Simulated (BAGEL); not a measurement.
# GeSiNH7 (SMILES [SiH3][NH][GeH3]): HF/6-31G(d) (density fitting with cc-pvqz-jkfit, spherical functions)

Aim: the vertical singlet–triplet gap of GeSiNH7 at HF/6-31G* (density fitting with cc-pvqz-jkfit, spherical functions), from 2 runs. 

The calculation is run with BAGEL 1.2.2.

4 further runs of the same task are left out: 3 that didn't finish, 1 set aside as unsound or not needed.

## Step 1: Starting point

GeSiNH7: 10 atoms, total charge 0, spin state singlet. As SMILES, `[SiH3][NH][GeH3]`. The shape is that of a PBE0-D4/def2-TZVP optimisation.

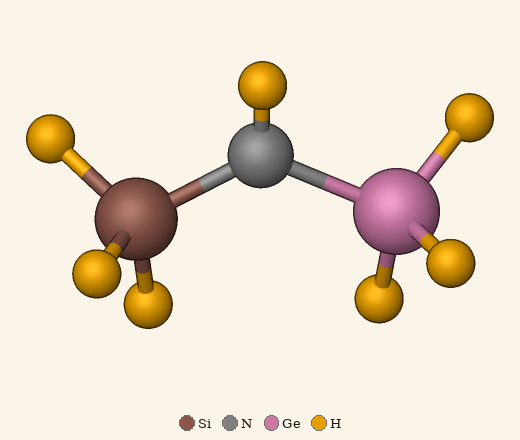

The structure, seen from a chosen angle (silicon brown, nitrogen grey, germanium pink, hydrogen amber).

## Step 2: The energy at HF/6-31G(d) (density fitting with cc-pvqz-jkfit, spherical functions)

The input, hf.json:

```json
{ "bagel" : [

{
  "title" : "molecule",
  "basis" : "6-31gs.json",
  "df_basis" : "cc-pvqz-jkfit",
  "angstrom" : true,
  "geometry" : [
    { "atom" : "Si", "xyz" : [   -1.146800,    0.522200,   -0.945600 ] },
    { "atom" : "N", "xyz" : [    0.461400,    0.319100,   -0.375700 ] },
    { "atom" : "Ge", "xyz" : [    1.020100,   -0.675800,    1.066200 ] },
    { "atom" : "H", "xyz" : [   -1.923700,   -0.668500,   -0.512900 ] },
    { "atom" : "H", "xyz" : [   -1.160200,    0.627200,   -2.430500 ] },
    { "atom" : "H", "xyz" : [   -1.835500,    1.735800,   -0.416100 ] },
    { "atom" : "H", "xyz" : [    1.159100,    0.952900,   -0.736500 ] },
    { "atom" : "H", "xyz" : [   -0.018900,   -1.787400,    1.262400 ] },
    { "atom" : "H", "xyz" : [    1.119900,    0.180400,    2.345600 ] },
    { "atom" : "H", "xyz" : [    2.407800,   -1.257200,    0.745900 ] }
  ]
},
{ "title" : "hf" },
{ "title" : "print", "file" : "orbitals.molden", "orbitals" : true }

]}
```

The basis set 6-31G* is read from a file made from the Basis Set Exchange's data (not shown).

On the command line:

```
BAGEL_NUM_THREADS=1 BAGEL hf.json > hf.out
```

The log of the run:

```text
* using 1 threads per process

  ===============================================================
  ===============================================================

  *** Geometry ***

  { "atom" : "Si", "xyz" : [     -2.167138,      0.986815,     -1.786925 ] },
  { "atom" : "N", "xyz" : [      0.871920,      0.603012,     -0.709970 ] },
  { "atom" : "Ge", "xyz" : [      1.927710,     -1.277077,      2.014826 ] },
  { "atom" : "H", "xyz" : [     -3.635266,     -1.263282,     -0.969241 ] },
  { "atom" : "H", "xyz" : [     -2.192460,      1.185236,     -4.592979 ] },
  { "atom" : "H", "xyz" : [     -3.468592,      3.280187,     -0.786315 ] },
  { "atom" : "H", "xyz" : [      2.190382,      1.800720,     -1.391783 ] },
  { "atom" : "H", "xyz" : [     -0.035716,     -3.377696,      2.385590 ] },
  { "atom" : "H", "xyz" : [      2.116304,      0.340907,      4.432542 ] },
  { "atom" : "H", "xyz" : [      4.550083,     -2.375764,      1.409547 ] },

  Number of auxiliary basis functions:      829

  Since a DF basis is specified, we compute 2- and 3-index integrals:
    o Being stored without compression. Storage requirement is 0.040 GB

  Number of basis functions:       78
  Number of electrons      :       60

    * METHOD: MOLECULE                             0.84

  *** RHF ***

  === Nuclear Repulsion ===
   261.2513747906

      * DIIS with orbital gradients will be used.

  === RHF iteration (6-31gs.json) ===
      0      -2422.35308591          0.01841811           0.17
      1      -2422.45667560          0.01221608           0.14
      2      -2422.52040016          0.00131733           0.14
      3      -2422.52170032          0.00014471           0.14
      4      -2422.52171448          0.00005857           0.14
      5      -2422.52171601          0.00001284           0.14
      6      -2422.52171613          0.00000321           0.14
      7      -2422.52171614          0.00000094           0.16
      8      -2422.52171614          0.00000033           0.15
      9      -2422.52171614          0.00000016           0.14
     10      -2422.52171614          0.00000004           0.14
     11      -2422.52171614          0.00000002           0.14
     12      -2422.52171614          0.00000001           0.14
    * SCF iteration converged.

    * Permanent dipole moment:
           (   -0.396660,    -0.122145,    -0.098534) a.u.

    * METHOD: HF                                   2.18

    * METHOD: PRINT                                0.01

  ===============================================================
```

Wall time 3.6 s (1 thread of Intel Xeon Platinum 8375C at 2.90GHz (Ice Lake), shared host); peak memory 0.18 GiB.

## Step 3: The triplet

The input, input.json:

```json
{ "bagel": [

{
  "title": "molecule",
  "basis": "6-31gs.json",
  "df_basis": "cc-pvqz-jkfit",
  "angstrom": "true",
  "geometry": [
    { "atom": "Si", "xyz": [      -1.146800,       0.522200,      -0.945600 ] },
    { "atom": "N", "xyz": [       0.461400,       0.319100,      -0.375700 ] },
    { "atom": "Ge", "xyz": [       1.020100,      -0.675800,       1.066200 ] },
    { "atom": "H", "xyz": [      -1.923700,      -0.668500,      -0.512900 ] },
    { "atom": "H", "xyz": [      -1.160200,       0.627200,      -2.430500 ] },
    { "atom": "H", "xyz": [      -1.835500,       1.735800,      -0.416100 ] },
    { "atom": "H", "xyz": [       1.159100,       0.952900,      -0.736500 ] },
    { "atom": "H", "xyz": [      -0.018900,      -1.787400,       1.262400 ] },
    { "atom": "H", "xyz": [       1.119900,       0.180400,       2.345600 ] },
    { "atom": "H", "xyz": [       2.407800,      -1.257200,       0.745900 ] }
  ]
},

{
  "title": "uhf",
  "nopen": 2
},

{
  "title": "print",
  "file": "orbitals.molden",
  "orbitals": "true"
}

]}
```

The basis set 6-31G* is read from a file made from the Basis Set Exchange's data (not shown).

On the command line:

```
BAGEL_NUM_THREADS=1 BAGEL input.json > input.out
```

The log of the run:

```text
* using 1 threads per process

  ===============================================================
  ===============================================================

  *** Geometry ***

  { "atom" : "Si", "xyz" : [     -2.167138,      0.986815,     -1.786925 ] },
  { "atom" : "N", "xyz" : [      0.871920,      0.603012,     -0.709970 ] },
  { "atom" : "Ge", "xyz" : [      1.927710,     -1.277077,      2.014826 ] },
  { "atom" : "H", "xyz" : [     -3.635266,     -1.263282,     -0.969241 ] },
  { "atom" : "H", "xyz" : [     -2.192460,      1.185236,     -4.592979 ] },
  { "atom" : "H", "xyz" : [     -3.468592,      3.280187,     -0.786315 ] },
  { "atom" : "H", "xyz" : [      2.190382,      1.800720,     -1.391783 ] },
  { "atom" : "H", "xyz" : [     -0.035716,     -3.377696,      2.385590 ] },
  { "atom" : "H", "xyz" : [      2.116304,      0.340907,      4.432542 ] },
  { "atom" : "H", "xyz" : [      4.550083,     -2.375764,      1.409547 ] },

  Number of auxiliary basis functions:      829

  Since a DF basis is specified, we compute 2- and 3-index integrals:
    o Being stored without compression. Storage requirement is 0.040 GB

  Number of basis functions:       78
  Number of electrons      :       60

    * METHOD: MOLECULE                             0.85

  *** Open-shell HF ***

  === Nuclear Repulsion ===
   261.2513747906

      * DIIS with orbital gradients will be used.

  === UHF iteration (6-31gs.json) ===
      0      -2422.05244874          0.03495033           0.32
      1      -2422.16513296          0.03004945           0.30
      2      -2422.23698864          0.02148484           0.29
      3      -2422.30488982          0.00337225           0.29
      4      -2422.31412398          0.00124559           0.28
      5      -2422.31569059          0.00042390           0.28
      6      -2422.31589235          0.00018106           0.28
      7      -2422.31600873          0.00010081           0.28
      8      -2422.31604819          0.00005461           0.31
      9      -2422.31605868          0.00001660           0.30
     10      -2422.31605951          0.00000925           0.29
     11      -2422.31605978          0.00000489           0.29
     12      -2422.31605993          0.00000239           0.29
     13      -2422.31605995          0.00000134           0.29
     14      -2422.31605996          0.00000064           0.28
     15      -2422.31605996          0.00000040           0.28
     16      -2422.31605996          0.00000017           0.29
     17      -2422.31605996          0.00000009           0.30
     18      -2422.31605996          0.00000004           0.31
     19      -2422.31605996          0.00000003           0.30
     20      -2422.31605996          0.00000001           0.28
     21      -2422.31605996          0.00000001           0.29
    * SCF iteration converged.

    * S^2 (UHF) is 2.0107

    * Permanent dipole moment:
           (    0.017573,    -0.293434,     0.457631) a.u.

    * METHOD: UHF                                  6.80

    * METHOD: PRINT                                0.01

  ===============================================================
```

It took 8.4 s on 1 thread of Intel Xeon Platinum 8375C at 2.90GHz (Ice Lake), shared host; peak memory 0.18 GiB.

## Step 4: Outcome

At HF/6-31G* (density fitting with cc-pvqz-jkfit, spherical functions):

```
                                        quantity           value
                           singlet: total energy  -2422.52172 Eh
                          singlet: dipole moment          1.08 D
                            singlet: HOMO energy       -10.41 eV
                            singlet: LUMO energy         3.32 eV
                          singlet: HOMO–LUMO gap        13.73 eV
                           triplet: total energy  -2422.31606 Eh
                          triplet: dipole moment          1.38 D
                                   triplet: ⟨S²⟩           2.011
vertical energy of the triplet above the singlet        5.596 eV
```

In words: At this shape the triplet lies 5.60 eV (540 kJ/mol) above the singlet.
